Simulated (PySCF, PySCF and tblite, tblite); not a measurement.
# 1,3-difluoropropane (C₃H₆F₂): conformers and averaged spectra

Aim: find the conformers of 1,3-difluoropropane (C₃H₆F₂) (`FCCCF`), weigh them, and average their properties.

Programs: PySCF 2.14.0 with density-fitted response routines of our own, and tblite 0.8.0. All values are computed, except where a source is named. Atoms count from 0 throughout.

### 1 The molecule as given

11 atoms, charge 0, multiplicity 1; geometry from: MMFF94s geometry.

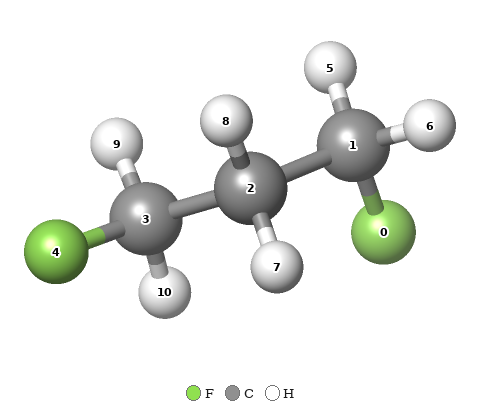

The starting geometry (fluorine green, carbon grey, hydrogen white), atoms numbered.

### 2 GFN2-xTB relaxation, conformer 1

Job settings and geometry (Å):

```
{"job": {"xc": "GFN2-xTB", "basis": "xTB", "kind": "relax"}, "charge": 0, "multiplicity": 1}
F     -1.577300     1.153600     0.031600
C     -1.253700    -0.103900    -0.342300
C      0.045700    -0.501800     0.366700
C      1.167100     0.445500    -0.019000
F      2.303800     0.000400     0.604500
H     -1.149500    -0.132300    -1.423900
H     -2.067300    -0.769400    -0.046500
H     -0.095100    -0.460900     1.454300
H      0.314200    -1.531400     0.110000
H      1.343300     0.443200    -1.085100
H      0.974300     1.459600     0.323800
```

The run is started by

```bash
OMP_NUM_THREADS=1 python ens_run.py task.json out
```

The driver reads the study from task.json and runs its stages one after another.

Standard output:

```text
step      E/eV     max force
  0    -515.52463    1.008
  1    -515.54691    0.279
  2    -515.55077    0.214
  3    -515.55467    0.175
  4    -515.55837    0.158
  5    -515.56009    0.079
  6    -515.56063    0.055
  7    -515.56093    0.052
  8    -515.56126    0.042
  9    -515.56147    0.033
 10    -515.56147    0.033
 11    -515.56154    0.021
 12    -515.56159    0.017
 13    -515.56163    0.018
 14    -515.56169    0.020
 15    -515.56172    0.018
 16    -515.56175    0.018
 17    -515.56177    0.018
 18    -515.56179    0.015
 19    -515.56181    0.012
 20    -515.56183    0.013
 21    -515.56185    0.013
 22    -515.56187    0.015
 23    -515.56189    0.015
 24    -515.56192    0.013
 25    -515.56195    0.018
 26    -515.56199    0.020
 27    -515.56203    0.020
 28    -515.56207    0.018
 29    -515.56211    0.019
 30    -515.56216    0.021
 31    -515.56219    0.013
 32    -515.56220    0.009
 33    -515.56221    0.006
 34    -515.56221    0.007
 35    -515.56222    0.007
 36    -515.56222    0.005
 37    -515.56222    0.005
 38    -515.56223    0.005
 39    -515.56223    0.004
```

Relaxing gained 0.038 eV and moved the atoms by 0.03 Å on average (rms).

GFN2-xTB relaxation, conformer 2:

Job settings and geometry (Å):

```
{"job": {"xc": "GFN2-xTB", "basis": "xTB", "kind": "relax"}, "charge": 0, "multiplicity": 1}
F      1.591500    -0.734000    -0.917600
C      1.138600     0.423600    -0.347900
C      0.051100     0.076700     0.649200
C     -1.172100    -0.463000    -0.084800
F     -1.700700     0.509200    -0.849100
H      0.796000     1.092100    -1.131500
H      1.994400     0.881900     0.170000
H      0.411800    -0.661200     1.364200
H     -0.234200     0.980400     1.198300
H     -0.926500    -1.323100    -0.711800
H     -1.944400    -0.779800     0.635100
```

Standard output:

```text
step      E/eV     max force
  0    -515.53303    1.204
  1    -515.55786    0.200
  2    -515.56098    0.159
  3    -515.56662    0.156
  4    -515.56803    0.104
  5    -515.56883    0.068
  6    -515.56922    0.076
  7    -515.56970    0.075
  8    -515.56999    0.050
  9    -515.57018    0.035
 10    -515.57018    0.035
 11    -515.57026    0.028
 12    -515.57046    0.022
 13    -515.57051    0.025
 14    -515.57072    0.031
 15    -515.57083    0.033
 16    -515.57097    0.035
 17    -515.57113    0.036
 18    -515.57138    0.038
 19    -515.57168    0.044
 20    -515.57197    0.053
 21    -515.57225    0.049
 22    -515.57249    0.044
 23    -515.57264    0.033
 24    -515.57274    0.023
 25    -515.57283    0.029
 26    -515.57294    0.033
 27    -515.57308    0.033
 28    -515.57318    0.028
 29    -515.57324    0.019
 30    -515.57327    0.017
 31    -515.57330    0.016
 32    -515.57334    0.016
 33    -515.57338    0.018
 34    -515.57342    0.016
 35    -515.57346    0.018
 36    -515.57349    0.013
 37    -515.57352    0.010
 38    -515.57353    0.007
 39    -515.57354    0.006
 40    -515.57354    0.004
```

Relaxing gained 0.041 eV and moved the atoms by 0.06 Å on average (rms).

GFN2-xTB relaxation, conformer 3:

Job settings and geometry (Å):

```
{"job": {"xc": "GFN2-xTB", "basis": "xTB", "kind": "relax"}, "charge": 0, "multiplicity": 1}
F     -2.303000     0.014400    -0.644000
C     -1.260100     0.148400     0.193300
C      0.026600    -0.142200    -0.561300
C      1.236700    -0.007000     0.312700
F      2.343200    -0.280400    -0.414900
H     -1.401500    -0.564900     1.022200
H     -1.266200     1.164500     0.601000
H     -0.019300    -1.136900    -1.000100
H      0.106300     0.544000    -1.414400
H      1.335500     0.994500     0.732800
H      1.207100    -0.731800     1.146700
```

Standard output:

```text
step      E/eV     max force
  0    -515.47498    0.931
  1    -515.50268    0.233
  2    -515.50625    0.182
  3    -515.51282    0.137
  4    -515.51425    0.101
  5    -515.51567    0.078
  6    -515.51602    0.046
  7    -515.51614    0.023
  8    -515.51614    0.023
  9    -515.51617    0.020
 10    -515.51622    0.011
 11    -515.51623    0.009
 12    -515.51624    0.005
 13    -515.51624    0.005
 14    -515.51624    0.004
```

The energy fell by 0.041 eV, and the atoms moved 0.02 Å (root mean square).

### 3 GFN2-xTB relaxation, conformer 4

Job settings and geometry (Å):

```
{"job": {"xc": "GFN2-xTB", "basis": "xTB", "kind": "relax"}, "charge": 0, "multiplicity": 1}
F     -1.620900     1.113400     0.021100
C     -1.262400    -0.181400     0.093700
C      0.124900    -0.374500    -0.511500
C      1.197000     0.326900     0.285900
F      1.035100     1.663200     0.236800
H     -2.008600    -0.776300    -0.439800
H     -1.274000    -0.479800     1.152600
H      0.347200    -1.435900    -0.576200
H      0.113800     0.042100    -1.526800
H      1.169600     0.019900     1.351200
H      2.183700     0.085000    -0.113000
```

Standard output:

```text
step      E/eV     max force
  0    -515.41046    0.972
  1    -515.43476    0.212
  2    -515.43740    0.189
  3    -515.44261    0.157
  4    -515.44391    0.105
  5    -515.44493    0.086
  6    -515.44552    0.080
  7    -515.44629    0.085
  8    -515.44705    0.073
  9    -515.44788    0.095
 10    -515.44857    0.089
 11    -515.44906    0.069
 12    -515.44940    0.058
 13    -515.44974    0.062
 14    -515.45013    0.066
 15    -515.45048    0.061
 16    -515.45075    0.057
 17    -515.45097    0.058
 18    -515.45121    0.057
 19    -515.45145    0.046
 20    -515.45167    0.050
 21    -515.45189    0.050
 22    -515.45213    0.043
 23    -515.45238    0.049
 24    -515.45257    0.033
 25    -515.45257    0.033
 26    -515.45264    0.025
 27    -515.45274    0.019
 28    -515.45279    0.019
 29    -515.45286    0.025
 30    -515.45292    0.023
 31    -515.45300    0.026
 32    -515.45308    0.025
 33    -515.45316    0.027
 34    -515.45320    0.021
 35    -515.45324    0.016
 36    -515.45327    0.016
 37    -515.45329    0.015
 38    -515.45331    0.014
 39    -515.45333    0.014
 40    -515.45335    0.013
 41    -515.45336    0.010
 42    -515.45338    0.008
 43    -515.45339    0.010
 44    -515.45340    0.011
 45    -515.45341    0.011
 46    -515.45343    0.011
 47    -515.45344    0.011
 48    -515.45346    0.011
 49    -515.45347    0.010
 50    -515.45348    0.010
 51    -515.45350    0.011
 52    -515.45351    0.010
 53    -515.45352    0.009
 54    -515.45352    0.006
 55    -515.45353    0.005
 56    -515.45353    0.006
 57    -515.45354    0.007
 58    -515.45354    0.005
 59    -515.45354    0.004
```

Gain 0.043 eV; displacement 0.07 Å root mean square.

### 4 DFT optimisation, start 1: PBE0-D3(BJ)/def2-SVP

Job settings and geometry (Å):

```
{"job": {"kind": "geom", "xc": "PBE0", "basis": "def2-SVP", "d3": "d3bj", "grid": 1, "maxiter": 40}, "charge": 0, "multiplicity": 1}
F     -1.644233     1.149062     0.043372
C     -1.251817    -0.113366    -0.331004
C      0.037199    -0.499655     0.376640
C      1.180072     0.430429    -0.013824
F      2.342984     0.022696     0.590575
H     -1.125777    -0.090260    -1.418601
H     -2.069726    -0.788386    -0.061483
H     -0.109174    -0.449990     1.457123
H      0.293660    -1.525334     0.108076
H      1.362741     0.411570    -1.093843
H      0.989496     1.455905     0.317004
```

Standard output:

```text
step      E/eV     max force
  0     -8626.93938   1.0882
  1     -8626.97102   0.2024
  2     -8626.97248   0.1654
  3     -8626.97451   0.0410
  4     -8626.97464   0.0132
```

It took 14 s on 1 thread of Arm Neoverse V2, shared host; peak memory 0.39 GiB.

Relaxing gained 0.035 eV and moved the atoms by 0.04 Å on average (rms).

### 5 DFT optimisation, start 2: PBE0-D3(BJ)/def2-SVP

Job settings and geometry (Å):

```
{"job": {"kind": "geom", "xc": "PBE0", "basis": "def2-SVP", "d3": "d3bj", "grid": 1, "maxiter": 40}, "charge": 0, "multiplicity": 1}
F      1.672547    -0.749187    -0.870063
C      1.160866     0.409515    -0.335109
C      0.044147     0.081070     0.647363
C     -1.186488    -0.459349    -0.069400
F     -1.782848     0.542636    -0.798118
H      0.790584     1.009946    -1.171662
H      1.992267     0.920405     0.159876
H      0.395296    -0.668935     1.356857
H     -0.223425     0.988292     1.190202
H     -0.920330    -1.251407    -0.776048
H     -1.937191    -0.820316     0.640139
```

Standard output:

```text
step      E/eV     max force
  0     -8626.97808   1.1293
  1     -8627.01773   0.3580
  2     -8627.02049   0.1333
  3     -8627.02484   0.0848
  4     -8627.02560   0.0996
  5     -8627.02603   0.0346
  6     -8627.02602   0.0334
  7     -8627.02610   0.0190
```

It took 22 s on 1 thread of Arm Neoverse V2, shared host; peak memory 0.4 GiB.

The energy fell by 0.048 eV, and the atoms moved 0.12 Å (root mean square).

### 6 DFT optimisation, start 3: PBE0-D3(BJ)/def2-SVP

Job settings and geometry (Å):

```
{"job": {"kind": "geom", "xc": "PBE0", "basis": "def2-SVP", "d3": "d3bj", "grid": 1, "maxiter": 40}, "charge": 0, "multiplicity": 1}
F     -2.343141     0.023183    -0.633946
C     -1.258750     0.144395     0.196582
C      0.020228    -0.141615    -0.577106
C      1.241887    -0.014779     0.321477
F      2.379401    -0.275118    -0.398629
H     -1.406666    -0.570276     1.013349
H     -1.275194     1.167149     0.588342
H     -0.023252    -1.151015    -0.991036
H      0.106253     0.559918    -1.409298
H      1.347578     0.999464     0.721232
H      1.217081    -0.738636     1.143068
```

Standard output:

```text
step      E/eV     max force
  0     -8626.88027   0.9963
  1     -8626.91005   0.1774
  2     -8626.91105   0.0151
```

Wall time 8.1 s (1 thread of Arm Neoverse V2, shared host); peak memory 0.4 GiB.

Relaxing gained 0.031 eV and moved the atoms by 0.02 Å on average (rms).

### 7 DFT optimisation, start 4: PBE0-D3(BJ)/def2-SVP

Job settings and geometry (Å):

```
{"job": {"kind": "geom", "xc": "PBE0", "basis": "def2-SVP", "d3": "d3bj", "grid": 1, "maxiter": 40}, "charge": 0, "multiplicity": 1}
F     -1.738754     1.078564    -0.012404
C     -1.271992    -0.203634     0.100427
C      0.112829    -0.344239    -0.522850
C      1.219521     0.308807     0.298611
F      1.155824     1.674178     0.218662
H     -1.995902    -0.842630    -0.417049
H     -1.259958    -0.443030     1.169617
H      0.338789    -1.406122    -0.621773
H      0.098639     0.108669    -1.516050
H      1.140977     0.049782     1.360440
H      2.205452     0.022327    -0.083594
```

Standard output:

```text
step      E/eV     max force
  0     -8626.85470   1.1763
  1     -8626.89401   0.3809
  2     -8626.89734   0.2899
  3     -8626.89554   0.2337
  4     -8626.90253   0.0591
  5     -8626.90294   0.0384
  6     -8626.90299   0.0141
```

Run time: 19 s. Hardware: 1 thread of Arm Neoverse V2, shared host; peak memory 0.4 GiB.

The energy fell by 0.048 eV, and the atoms moved 0.07 Å (root mean square).

### 8 Shieldings, conformer 1: PBE0/pcSseg-2

Job settings and geometry (Å):

```
{"job": {"xc": "PBE0", "basis": "pcSseg-2", "kind": "nmr", "pop": true}, "charge": 0, "multiplicity": 1}
F     -1.619675     1.174971     0.054262
C     -1.253579    -0.097561    -0.318395
C      0.040321    -0.488568     0.353280
C      1.190460     0.425288    -0.006270
F      2.328354     0.032812     0.652138
H     -1.153504    -0.115620    -1.419063
H     -2.064307    -0.790297    -0.037971
H     -0.094960    -0.479368     1.447138
H      0.291431    -1.523629     0.068041
H      1.385786     0.399547    -1.094017
H      0.955097     1.465097     0.274892
```

Standard output:

```text
coarse grid: 9152 points
cycle   1  E = -317.3417041811  dE =  3.907e-01  |g| = 6.215e-01  |ddm| = 2.036e+00
cycle   2  E = -317.2839289417  dE =  5.778e-02  |g| = 9.036e-01  |ddm| = 9.525e-01
cycle   3  E = -317.4024140529  dE = -1.185e-01  |g| = 6.601e-02  |ddm| = 6.022e-01
cycle   4  E = -317.4030492342  dE = -6.352e-04  |g| = 2.909e-02  |ddm| = 4.790e-02
cycle   5  E = -317.4032414344  dE = -1.922e-04  |g| = 4.840e-03  |ddm| = 2.176e-02
cycle   6  E = -317.4032459273  dE = -4.493e-06  |g| = 4.748e-04  |ddm| = 3.710e-03
final grid: 89064 points
cycle   7  E = -317.4041232365  dE = -9.676e-05  |g| = 7.347e-03  |ddm| = 3.387e-02
cycle   8  E = -317.4041161847  dE =  7.052e-06  |g| = 9.818e-03  |ddm| = 9.260e-03
cycle   9  E = -317.4041348762  dE = -1.869e-05  |g| = 1.095e-03  |ddm| = 5.184e-03
cycle  10  E = -317.4041350459  dE = -1.697e-07  |g| = 3.633e-04  |ddm| = 1.037e-03
cycle  11  E = -317.4041350671  dE = -2.124e-08  |g| = 4.111e-05  |ddm| = 2.480e-04
cycle  12  E = -317.4041350674  dE = -2.811e-10  |g| = 1.374e-05  |ddm| = 3.727e-05
converged SCF energy = -317.4041350674

GIAO shielding tensors (ppm)
atom      isotropic    diamagn.    paramagn.     s11        s22        s33       span
  0 F      418.495     467.522     -49.027    379.195    423.177    453.114     73.919
  1 C      101.204     237.211    -136.008     61.581     79.743    162.287    100.707
  2 C      148.171     243.193     -95.022    132.017    148.358    164.139     32.121
  3 C       99.069     237.563    -138.494     58.031     76.494    162.681    104.650
  4 F      421.169     464.137     -42.968    387.202    417.480    458.827     71.625
  5 H       26.949      29.099      -2.151     22.948     27.142     30.756      7.808
  6 H       26.723      27.969      -1.246     22.506     26.894     30.769      8.263
  7 H       28.957      29.724      -0.767     25.841     28.154     32.878      7.037
  8 H       29.608      29.882      -0.274     26.232     28.155     34.436      8.204
  9 H       26.938      29.123      -2.185     23.031     27.811     29.970      6.939
 10 H       26.576      28.921      -2.345     22.107     27.954     29.667      7.560
```

Run time: 30 s. Hardware: 1 thread of Arm Neoverse V2, shared host; peak memory 1 GiB.

In short: HOMO -9.35 eV, LUMO 0.58 eV; dipole 1.97 D.

### 9 Single-point energy, conformer 1: PBE0/def2-TZVP

Changed since step 8:

```diff
@@ -1,2 +1,2 @@
-{"job": {"xc": "PBE0", "basis": "pcSseg-2", "kind": "nmr", "pop": true}, "charge": 0, "multiplicity": 1}
+{"job": {"xc": "PBE0", "basis": "def2-TZVP", "kind": "sp"}, "charge": 0, "multiplicity": 1}
 F     -1.619675     1.174971     0.054262
```

Standard output:

```text
coarse grid: 9152 points
cycle   1  E = -317.3417758812  dE =  3.943e-01  |g| = 6.153e-01  |ddm| = 2.259e+00
cycle   2  E = -317.2849954887  dE =  5.678e-02  |g| = 8.986e-01  |ddm| = 1.229e+00
cycle   3  E = -317.4020130321  dE = -1.170e-01  |g| = 6.260e-02  |ddm| = 7.846e-01
cycle   4  E = -317.4025881364  dE = -5.751e-04  |g| = 3.034e-02  |ddm| = 5.429e-02
cycle   5  E = -317.4027970194  dE = -2.089e-04  |g| = 4.478e-03  |ddm| = 2.306e-02
cycle   6  E = -317.4028009019  dE = -3.882e-06  |g| = 5.335e-04  |ddm| = 4.053e-03
final grid: 89064 points
cycle   7  E = -317.4040899229  dE = -6.850e-05  |g| = 7.075e-03  |ddm| = 3.758e-02
cycle   8  E = -317.4040838855  dE =  6.037e-06  |g| = 9.200e-03  |ddm| = 9.910e-03
cycle   9  E = -317.4041006971  dE = -1.681e-05  |g| = 1.123e-03  |ddm| = 5.522e-03
cycle  10  E = -317.4041008726  dE = -1.755e-07  |g| = 2.990e-04  |ddm| = 1.248e-03
cycle  11  E = -317.4041008873  dE = -1.473e-08  |g| = 3.672e-05  |ddm| = 2.860e-04
cycle  12  E = -317.4041008876  dE = -2.443e-10  |g| = 1.342e-05  |ddm| = 3.972e-05
converged SCF energy = -317.4041008876
```

Run time: 5.8 s. Hardware: 1 thread of Arm Neoverse V2, shared host; peak memory 0.79 GiB.

This run: HOMO -9.30 eV, LUMO 1.20 eV; dipole 1.91 D.

### 10 Shieldings, conformer 2: PBE0/pcSseg-2

Job settings and geometry (Å):

```
{"job": {"xc": "PBE0", "basis": "pcSseg-2", "kind": "nmr", "pop": false}, "charge": 0, "multiplicity": 1}
F      1.559783    -0.705611    -1.007708
C      1.153965     0.424107    -0.335442
C      0.042746     0.078967     0.628572
C     -1.179580    -0.473359    -0.066759
F     -1.688978     0.464723    -0.934947
H      0.800851     1.159747    -1.076246
H      2.022648     0.846286     0.196727
H      0.403594    -0.664630     1.358560
H     -0.231600     0.984424     1.195264
H     -0.914086    -1.373095    -0.645990
H     -1.963918    -0.738889     0.662006
```

Standard output:

```text
coarse grid: 9152 points
cycle   1  E = -317.3432341682  dE =  3.884e-01  |g| = 6.197e-01  |ddm| = 2.029e+00
cycle   2  E = -317.2868104111  dE =  5.642e-02  |g| = 8.983e-01  |ddm| = 8.877e-01
cycle   3  E = -317.4037990260  dE = -1.170e-01  |g| = 6.427e-02  |ddm| = 5.491e-01
cycle   4  E = -317.4043832426  dE = -5.842e-04  |g| = 2.859e-02  |ddm| = 4.686e-02
cycle   5  E = -317.4045674670  dE = -1.842e-04  |g| = 4.978e-03  |ddm| = 2.249e-02
cycle   6  E = -317.4045722935  dE = -4.827e-06  |g| = 2.690e-04  |ddm| = 3.748e-03
final grid: 89064 points
cycle   7  E = -317.4053587606  dE = -9.570e-05  |g| = 7.348e-03  |ddm| = 3.218e-02
cycle   8  E = -317.4053518939  dE =  6.867e-06  |g| = 9.788e-03  |ddm| = 9.412e-03
cycle   9  E = -317.4053704693  dE = -1.858e-05  |g| = 1.042e-03  |ddm| = 5.278e-03
cycle  10  E = -317.4053706182  dE = -1.489e-07  |g| = 3.800e-04  |ddm| = 9.020e-04
cycle  11  E = -317.4053706414  dE = -2.318e-08  |g| = 4.406e-05  |ddm| = 2.576e-04
cycle  12  E = -317.4053706417  dE = -3.234e-10  |g| = 9.877e-06  |ddm| = 4.707e-05
converged SCF energy = -317.4053706417

GIAO shielding tensors (ppm)
atom      isotropic    diamagn.    paramagn.     s11        s22        s33       span
  0 F      426.812     467.477     -40.665    384.103    434.561    461.772     77.669
  1 C      103.280     237.079    -133.799     64.093     78.643    167.104    103.011
  2 C      148.103     243.595     -95.492    142.014    147.240    155.054     13.040
  3 C      103.217     237.101    -133.884     64.040     78.591    167.019    102.979
  4 F      426.623     467.482     -40.859    384.008    434.327    461.534     77.526
  5 H       26.566      28.847      -2.282     22.933     26.938     29.827      6.895
  6 H       26.884      28.024      -1.140     22.507     27.019     31.125      8.618
  7 H       29.502      29.866      -0.364     25.635     27.988     34.882      9.247
  8 H       29.500      29.862      -0.362     25.635     27.985     34.880      9.245
  9 H       26.557      28.840      -2.283     22.927     26.929     29.814      6.886
 10 H       26.876      28.018      -1.142     22.501     27.010     31.117      8.616
```

Wall time 23 s (1 thread of Arm Neoverse V2, shared host); peak memory 1 GiB.

In short: HOMO -9.36 eV, LUMO 0.65 eV; dipole 2.13 D.

### 11 Single-point energy, conformer 2: PBE0/def2-TZVP

Changed since step 10:

```diff
@@ -1,2 +1,2 @@
-{"job": {"xc": "PBE0", "basis": "pcSseg-2", "kind": "nmr", "pop": false}, "charge": 0, "multiplicity": 1}
+{"job": {"xc": "PBE0", "basis": "def2-TZVP", "kind": "sp"}, "charge": 0, "multiplicity": 1}
 F      1.559783    -0.705611    -1.007708
```

Standard output:

```text
coarse grid: 9152 points
cycle   1  E = -317.3433814858  dE =  3.920e-01  |g| = 6.133e-01  |ddm| = 2.235e+00
cycle   2  E = -317.2881018843  dE =  5.528e-02  |g| = 8.927e-01  |ddm| = 1.058e+00
cycle   3  E = -317.4034341875  dE = -1.153e-01  |g| = 6.074e-02  |ddm| = 6.494e-01
cycle   4  E = -317.4039577213  dE = -5.235e-04  |g| = 2.989e-02  |ddm| = 5.250e-02
cycle   5  E = -317.4041590304  dE = -2.013e-04  |g| = 4.580e-03  |ddm| = 2.375e-02
cycle   6  E = -317.4041631573  dE = -4.127e-06  |g| = 3.038e-04  |ddm| = 4.149e-03
final grid: 89064 points
cycle   7  E = -317.4053809803  dE = -6.579e-05  |g| = 7.097e-03  |ddm| = 3.682e-02
cycle   8  E = -317.4053749821  dE =  5.998e-06  |g| = 9.229e-03  |ddm| = 9.855e-03
cycle   9  E = -317.4053918291  dE = -1.685e-05  |g| = 1.066e-03  |ddm| = 5.623e-03
cycle  10  E = -317.4053919824  dE = -1.533e-07  |g| = 3.137e-04  |ddm| = 9.943e-04
cycle  11  E = -317.4053919986  dE = -1.620e-08  |g| = 3.934e-05  |ddm| = 2.749e-04
cycle  12  E = -317.4053919989  dE = -2.913e-10  |g| = 9.496e-06  |ddm| = 5.318e-05
converged SCF energy = -317.4053919989
```

It took 5.7 s on 1 thread of Arm Neoverse V2, shared host; peak memory 0.8 GiB.

In short: HOMO -9.31 eV, LUMO 1.29 eV; dipole 2.07 D.

(Part 1 of 4 ends here.)
